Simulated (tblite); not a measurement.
C$_{7}$H$_{15}$NSi: geometry relaxation (part 1 of 4)

System: C$_{7}$H$_{15}$NSi, SMILES [SiH3]N[C@]12CC[C@H](CC1)C2.
Method: GFN2-xTB geometry optimisation, gas phase (tblite 0.8.0).

It belongs to a series of runs on one base structure; here: constitutional isomer.

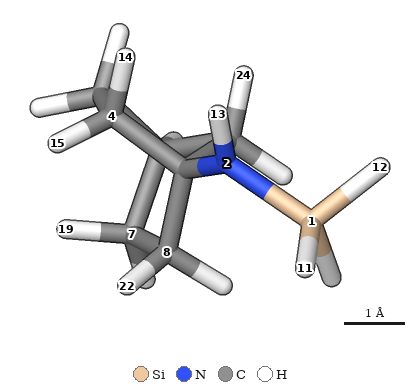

Figure 1. The input geometry (stick view, seen at a tilt; atoms are numbered from 1 in the order of the input).

### The input
```
{"job": {"kind": "relax", "xc": "GFN2-xTB", "basis": "xTB"}, "charge": 0, "multiplicity": 1}
Si     2.550300     1.054200     1.212100
N      1.034300     0.263400     1.558100
C      0.182100    -0.110000     0.530200
C     -1.101500    -0.787100     0.965100
C     -2.170300    -0.455400    -0.052400
C     -1.341700     0.196100    -1.124000
C     -0.388500    -0.866800    -1.610300
C      0.797500    -0.808800    -0.637500
C     -0.442900     1.071700    -0.238400
H      2.864600     1.229800    -0.189900
H      3.694600     0.329900     1.810100
H      2.521400     2.397000     1.827200
H      0.678800     0.307200     2.530100
H     -1.464000    -0.318400     1.915800
H     -0.984100    -1.893200     1.091600
H     -2.685200    -1.363300    -0.428400
H     -2.882500     0.286000     0.369200
H     -1.876500     0.716300    -1.892400
H     -0.877100    -1.847100    -1.379400
H     -0.103000    -0.784300    -2.647300
H      1.525500    -0.150400    -1.183000
H      1.217100    -1.785100    -0.402700
H      0.296700     1.662200    -0.778700
H     -1.057200     1.676000     0.463600
```

The first line tells a small driver script what to run in tblite; the rest is the geometry in Å.

Hardware: 1 CPU thread, shared host.

Launch command:
```bash
OMP_NUM_THREADS=1 python <driver script> task.json out
```

### Output
```
step      E/eV     max force
  0    -743.18636    2.775
  1    -743.48444    0.788
  2    -743.55635    0.748
  3    -743.65373    0.577
  4    -743.71865    0.544
  5    -743.75655    0.320
  6    -743.77236    0.316
  7    -743.78437    0.281
  8    -743.79758    0.259
  9    -743.81195    0.269
 10    -743.82725    0.238
 11    -743.84490    0.290
 12    -743.86546    0.400
 13    -743.88717    0.347
 14    -743.90487    0.269
 15    -743.91613    0.218
 16    -743.92465    0.218
 17    -743.93259    0.224
 18    -743.93955    0.171
 19    -743.94542    0.179
 20    -743.94992    0.154
 21    -743.95289    0.123
 22    -743.95473    0.090
 23    -743.95606    0.072
 24    -743.95724    0.069
 25    -743.95837    0.085
 26    -743.95947    0.097
 27    -743.96062    0.107
 28    -743.96190    0.098
 29    -743.96331    0.088
 30    -743.96477    0.089
 31    -743.96632    0.083
 32    -743.96816    0.118
 33    -743.97048    0.140
 34    -743.97315    0.134
 35    -743.97553    0.105
 36    -743.97715    0.112
 37    -743.97826    0.088
 38    -743.97922    0.065
 39    -743.98003    0.057
 40    -743.98063    0.049
 41    -743.98114    0.051
 42    -743.98170    0.063
 43    -743.98240    0.070
 44    -743.98325    0.077
 45    -743.98421    0.086
 46    -743.98521    0.088
 47    -743.98611    0.058
 48    -743.98685    0.053
 49    -743.98735    0.046
 50    -743.98782    0.045
 51    -743.98832    0.044
 52    -743.98886    0.047
 53    -743.98934    0.048
 54    -743.98976    0.043
 55    -743.99011    0.040
 56    -743.99040    0.041
 57    -743.99065    0.038
 58    -743.99090    0.035
 59    -743.99123    0.044
 60    -743.99163    0.050
 61    -743.99200    0.036
 62    -743.99226    0.031
 63    -743.99246    0.033
 64    -743.99267    0.030
 65    -743.99287    0.029
 66    -743.99304    0.023
 67    -743.99319    0.028
 68    -743.99340    0.033
 69    -743.99370    0.042
 70    -743.99404    0.041
 71    -743.99432    0.033
 72    -743.99457    0.038
 73    -743.99496    0.046
 74    -743.99589    0.087
 75    -743.99786    0.138
 76    -744.00015    0.155
 77    -744.00235    0.104
 78    -744.00407    0.090
 79    -744.00487    0.066
 80    -744.00572    0.068
 81    -744.00889    0.126
 82    -744.01030    0.078
 83    -744.01220    0.065
 84    -744.01401    0.064
 85    -744.01530    0.060
 86    -744.01623    0.094
 87    -744.01712    0.056
 88    -744.01817    0.069
 89    -744.01924    0.068
 90    -744.02036    0.084
 91    -744.02136    0.060
 92    -744.02201    0.056
 93    -744.02252    0.048
 94    -744.02304    0.054
 95    -744.02372    0.054
 96    -744.02446    0.049
 97    -744.02508    0.054
 98    -744.02562    0.053
 99    -744.02614    0.048
100    -744.02670    0.048
101    -744.02734    0.049
102    -744.02803    0.052
103    -744.02870    0.054
104    -744.02932    0.056
105    -744.02992    0.048
106    -744.03048    0.050
107    -744.03099    0.046
108    -744.03136    0.067
109    -744.03171    0.037
110    -744.03201    0.033
111    -744.03225    0.035
112    -744.03243    0.033
113    -744.03258    0.036
114    -744.03272    0.024
115    -744.03286    0.031
116    -744.03303    0.030
117    -744.03321    0.056
118    -744.03350    0.059
119    -744.03382    0.180
120    -744.03463    0.191
121    -744.03595    0.148
122    -744.00229    1.622
123    -744.03787    0.219
124    -744.03931    0.093
125    -744.04185    0.212
126    -744.00676    1.666
127    -744.04413    0.157
128    -744.04574    0.155
129    -744.02149    1.463
130    -744.04977    0.098
131    -744.05225    0.106
132    -744.04204    1.036
133    -744.05629    0.085
134    -744.05799    0.098
135    -744.05991    0.280
136    -744.06103    0.111
137    -744.06214    0.059
138    -744.06330    0.146
139    -744.06412    0.139
140    -744.06489    0.077
141    -744.06552    0.046
142    -744.06600    0.053
143    -744.06622    0.064
144    -744.06642    0.057
145    -744.06681    0.020
146    -744.06691    0.019
147    -744.06699    0.021
148    -744.06704    0.021
149    -744.06709    0.015
150    -744.06712    0.013
151    -744.06715    0.012
152    -744.06719    0.012
153    -744.06724    0.013
154    -744.06730    0.017
155    -744.06737    0.022
156    -744.06746    0.025
157    -744.06760    0.033
158    -744.06780    0.033
159    -744.06805    0.034
160    -744.06831    0.035
161    -744.06860    0.037
162    -744.06896    0.042
163    -744.06943    0.046
164    -744.06992    0.035
165    -744.07031    0.027
166    -744.07058    0.030
167    -744.07083    0.037
168    -744.07111    0.035
169    -744.07142    0.031
170    -744.07163    0.025
171    -744.07176    0.033
172    -744.07190    0.025
173    -744.07209    0.029
174    -744.07223    0.020
175    -744.07235    0.034
176    -744.07243    0.023
177    -744.07251    0.024
178    -744.07262    0.024
179    -744.07273    0.020
180    -744.07279    0.013
181    -744.07282    0.012
182    -744.07285    0.009
```

### Trajectory as extended XYZ (Å, eV, eV/Å), 34 of the 183 frames kept, from step=0 to step=182
```
24
Properties=species:S:1:pos:R:3:forces:R:3 step=0 energy=-743.18636
Si    2.5503    1.0542    1.2121   -0.0950   0.0160   1.0430
N     1.0343    0.2634    1.5581    2.1120   0.5320   1.7190
C     0.1821   -0.1100    0.5302   -1.2370   1.1130  -0.7120
C    -1.1015   -0.7871    0.9651   -0.5550  -1.1380   1.8780
C    -2.1703   -0.4554   -0.0524   -1.0820  -0.0670  -0.3970
C    -1.3417    0.1961   -1.1240    0.5520   0.8830   0.2910
C    -0.3885   -0.8668   -1.6103   -0.2760  -1.9090   0.4960
C     0.7975   -0.8088   -0.6375    0.6780   0.0240  -1.5930
C    -0.4429    1.0717   -0.2384   -0.8410   0.6440   0.1420
H     2.8646    1.2298   -0.1899   -0.0690   0.0150  -0.2450
H     3.6946    0.3299    1.8101   -0.2630  -0.0490  -0.0540
H     2.5214    2.3970    1.8272   -0.0350  -0.0800  -0.0640
H     0.6788    0.3072    2.5301    0.1360  -0.1050  -1.1900
H    -1.4640   -0.3184    1.9158    0.6790  -0.7390  -0.2610
H    -0.9841   -1.8932    1.0916   -0.0260   0.8470   0.1780
H    -2.6852   -1.3633   -0.4284   -0.0670   0.6360   0.3030
H    -2.8825    0.2860    0.3692    0.0750  -0.6780  -0.3310
H    -1.8765    0.7163   -1.8924   -0.3770   0.2190  -0.4270
H    -0.8771   -1.8471   -1.3794    0.2740   0.4430  -1.0180
H    -0.1030   -0.7843   -2.6473    0.0310  -0.1000  -0.2040
H     1.5255   -0.1504   -1.1830   -0.0810  -0.7770   1.0100
H     1.2171   -1.7851   -0.4027    0.1480   0.0810  -0.1120
H     0.2967    1.6622   -0.7787   -0.2180   0.1050   0.1680
H    -1.0572    1.6760    0.4636    0.5370   0.0840  -0.6210
24
Properties=species:S:1:pos:R:3:forces:R:3 step=6 energy=-743.77236
Si    2.5971    1.0908    1.2703   -0.1100  -0.0590   0.0590
N     1.1258    0.2321    1.5459   -0.0530   0.0030  -0.0460
C     0.1647   -0.0622    0.5201   -0.0500  -0.0330  -0.0580
C    -1.1117   -0.7892    1.0164   -0.0110  -0.0510   0.0940
C    -2.1862   -0.4539   -0.0465   -0.0970  -0.0190   0.1270
C    -1.3431    0.2107   -1.1301   -0.0040  -0.0210   0.1150
C    -0.4042   -0.9135   -1.6253    0.0540   0.0240  -0.0660
C     0.7794   -0.8218   -0.6605    0.0210  -0.1130  -0.1060
C    -0.4707    1.1106   -0.2473    0.0390   0.0000  -0.0580
H     2.8379    1.2294   -0.1656    0.0200   0.0710   0.0210
H     3.6908    0.2984    1.8307    0.0070   0.0040   0.1150
H     2.5245    2.4373    1.8423    0.0610   0.0500   0.0670
H     0.6876    0.3074    2.4529    0.1200   0.0510  -0.0230
H    -1.4053   -0.4003    1.9947    0.0430   0.0270  -0.0200
H    -0.9680   -1.8638    1.1347    0.1130   0.0330  -0.0980
H    -2.7299   -1.3233   -0.4152    0.1060  -0.1040   0.0470
H    -2.9325    0.2331    0.3487   -0.0110   0.1160   0.0900
H    -1.9005    0.7186   -1.9189   -0.0240  -0.1080   0.0780
H    -0.8948   -1.8872   -1.5216    0.0130   0.1710  -0.1180
H    -0.1096   -0.8108   -2.6665    0.0740   0.1540  -0.0620
H     1.5770   -0.2145   -1.0882   -0.0690  -0.0130  -0.0160
H     1.2336   -1.7755   -0.4061   -0.2180  -0.1550   0.1680
H     0.2729    1.7042   -0.7694    0.0090   0.0180  -0.1340
H    -1.0465    1.7630    0.4133   -0.0320  -0.0450  -0.1780
24
Properties=species:S:1:pos:R:3:forces:R:3 step=11 energy=-743.84490
Si    2.6006    1.0984    1.2996    0.0450   0.0410  -0.1750
N     1.1348    0.2207    1.5177    0.0250   0.1380   0.1030
C     0.1560   -0.0560    0.5041    0.1040  -0.0240   0.0680
C    -1.1087   -0.7865    1.0350    0.2570   0.1000  -0.0890
C    -2.1951   -0.4566   -0.0105    0.2020  -0.0050  -0.1510
C    -1.3519    0.1959   -1.1162   -0.0880  -0.0390  -0.1930
C    -0.4005   -0.8975   -1.6572   -0.1290   0.0390   0.0530
C     0.7615   -0.8565   -0.6655   -0.0930   0.1150   0.2380
C    -0.4666    1.1133   -0.2799   -0.0440  -0.0690  -0.0010
H     2.8381    1.2588   -0.1372    0.0620   0.0310   0.0530
H     3.6798    0.2982    1.8844   -0.0370   0.0430   0.0680
H     2.5499    2.4529    1.8731    0.0060  -0.0750   0.0530
H     0.7228    0.3237    2.4324   -0.0950  -0.0580   0.0330
H    -1.3709   -0.4133    2.0266   -0.0130  -0.0040  -0.0240
H    -0.9193   -1.8570    1.1150   -0.0480   0.0230   0.0180
H    -2.7081   -1.3452   -0.3796   -0.0500   0.0290   0.1120
H    -2.9432    0.2450    0.3765    0.1590  -0.1520  -0.0320
H    -1.9297    0.6788   -1.8973   -0.1690   0.0630  -0.0750
H    -0.9068   -1.8586   -1.6196   -0.0390  -0.1330  -0.0810
H    -0.0846   -0.7423   -2.6901    0.0060   0.1920   0.1060
H     1.5778   -0.2575   -1.0682    0.0710  -0.2520  -0.0070
H     1.1466   -1.8284   -0.3504   -0.1190   0.0930  -0.1040
H     0.2644    1.7087   -0.8230    0.0120  -0.1590  -0.0980
H    -1.0585    1.7812    0.3389   -0.0250   0.0640   0.1250
24
Properties=species:S:1:pos:R:3:forces:R:3 step=17 energy=-743.93259
Si    2.6182    1.1190    1.3099    0.1040   0.1030   0.1090
N     1.1372    0.2691    1.5043    0.0180   0.1180  -0.0630
C     0.1646   -0.0299    0.4920   -0.0580   0.0880   0.0070
C    -1.0615   -0.7716    1.0428   -0.2100  -0.0780  -0.0020
C    -2.1648   -0.4788    0.0112   -0.1170   0.0030   0.0060
C    -1.3885    0.1815   -1.1278    0.0330   0.0000   0.0580
C    -0.4204   -0.8702   -1.6859    0.0790   0.0150  -0.0340
C     0.7176   -0.8861   -0.6514    0.0420  -0.0520  -0.0520
C    -0.4809    1.1134   -0.3238   -0.0430   0.0170  -0.0350
H     2.8755    1.3089   -0.1164    0.0590  -0.0410   0.0300
H     3.6566    0.3143    1.9752   -0.0620   0.0600  -0.1000
H     2.5840    2.4550    1.9367   -0.0180  -0.0770  -0.0360
H     0.7317    0.3231    2.4268   -0.0620  -0.0360  -0.0420
H    -1.3322   -0.4235    2.0407   -0.0050   0.0630  -0.0140
H    -0.8653   -1.8396    1.1036    0.0510  -0.0700   0.1100
H    -2.6919   -1.3786   -0.3010   -0.0090  -0.0280  -0.0320
H    -2.8989    0.2212    0.4073   -0.0770   0.0080   0.0660
H    -2.0194    0.6466   -1.8883    0.0410  -0.0190   0.0920
H    -0.9144   -1.8404   -1.7750    0.0690   0.0680  -0.0140
H    -0.0487   -0.5898   -2.6699   -0.0060   0.0170  -0.0500
H     1.6090   -0.4079   -1.0489    0.0840  -0.0570  -0.0400
H     0.9890   -1.8809   -0.3091   -0.0050  -0.0920  -0.0220
H     0.2523    1.6518   -0.9233   -0.0640  -0.0060   0.0430
H    -1.0606    1.8135    0.2792    0.1560  -0.0010   0.0160
24
Properties=species:S:1:pos:R:3:forces:R:3 step=22 energy=-743.95473
Si    2.6264    1.1383    1.3189   -0.0680  -0.0190  -0.0030
N     1.1260    0.3191    1.4875   -0.0240  -0.0400  -0.0010
C     0.1620   -0.0248    0.4822    0.0240  -0.0430  -0.0260
C    -1.0643   -0.7761    1.0466    0.0620   0.0360   0.0270
C    -2.1752   -0.4916    0.0205    0.0510  -0.0220   0.0280
C    -1.4011    0.1736   -1.1199   -0.0010   0.0180   0.0110
C    -0.4140   -0.8531   -1.6985   -0.0170   0.0090  -0.0130
C     0.7159   -0.9021   -0.6538   -0.0160  -0.0250  -0.0260
C    -0.4887    1.1102   -0.3352    0.0400  -0.0110   0.0190
H     2.9076    1.3124   -0.1034    0.0340  -0.0150   0.0020
H     3.6497    0.3253    1.9830    0.0320  -0.0160  -0.0250
H     2.5885    2.4583    1.9575   -0.0090   0.0660   0.0120
H     0.7209    0.3124    2.4108    0.0220   0.0140   0.0060
H    -1.3292   -0.4102    2.0398   -0.0110   0.0440  -0.0040
H    -0.8455   -1.8416    1.1326   -0.0480   0.0410   0.0320
H    -2.6975   -1.3960   -0.2901   -0.0010   0.0270  -0.0200
H    -2.9058    0.2101    0.4288   -0.0210  -0.0820  -0.0320
H    -2.0405    0.6370   -1.8696   -0.0130   0.0050  -0.0200
H    -0.8963   -1.8220   -1.8279    0.0130  -0.0070  -0.0070
H    -0.0396   -0.5367   -2.6716   -0.0020   0.0400  -0.0020
H     1.6385   -0.4774   -1.0480   -0.0300   0.0230   0.0430
H     0.9388   -1.9107   -0.3088   -0.0220  -0.0110  -0.0020
H     0.2392    1.6343   -0.9498    0.0100   0.0070  -0.0180
H    -1.0274    1.8313    0.2773   -0.0070  -0.0380   0.0200
24
Properties=species:S:1:pos:R:3:forces:R:3 step=28 energy=-743.96190
Si    2.6214    1.1479    1.3250    0.0120  -0.0270  -0.0650
N     1.1270    0.3150    1.4843    0.0370  -0.0150   0.0100
C     0.1644   -0.0313    0.4774    0.0170  -0.0290   0.0390
C    -1.0634   -0.7680    1.0551    0.0280   0.0190  -0.0030
C    -2.1701   -0.5004    0.0226   -0.0260  -0.0010  -0.0240
C    -1.4033    0.1745   -1.1168   -0.0080  -0.0320  -0.0240
C    -0.4153   -0.8445   -1.7081    0.0180   0.0010   0.0180
C     0.7092   -0.9149   -0.6587    0.0020   0.0420   0.0750
C    -0.4824    1.1065   -0.3383   -0.0060  -0.0330   0.0400
H     2.9317    1.3067   -0.0958   -0.0220   0.0150   0.0260
H     3.6536    0.3280    1.9699    0.0020   0.0150   0.0220
H     2.5830    2.4741    1.9613   -0.0190  -0.0310  -0.0250
H     0.7217    0.3128    2.4085    0.0120  -0.0040  -0.0340
H    -1.3283   -0.3778    2.0394   -0.0110   0.0350  -0.0140
H    -0.8547   -1.8322    1.1643   -0.0040   0.0110   0.0380
H    -2.6881   -1.4026   -0.2972    0.0560  -0.0780  -0.0200
H    -2.9194    0.1792    0.4277   -0.0310   0.0510  -0.0020
H    -2.0486    0.6356   -1.8634   -0.0030   0.0220  -0.0010
H    -0.8877   -1.8153   -1.8542   -0.0310   0.0140  -0.0400
H    -0.0390   -0.5029   -2.6719    0.0120   0.0010  -0.0050
H     1.6398   -0.4917   -1.0339   -0.0100  -0.0340  -0.0150
H     0.9125   -1.9287   -0.3144   -0.0030   0.0260  -0.0300
H     0.2398    1.6306   -0.9610   -0.0050  -0.0060   0.0350
H    -1.0155    1.8190    0.2870   -0.0170   0.0380   0.0010
```

Timing: the GFN2-xTB geometry optimisation behind this (24 atoms in its input) needed 1.8 s on one thread of Arm Neoverse V1, with a peak memory of 0.18 GiB. The machine was shared with other jobs, which can slow a run.
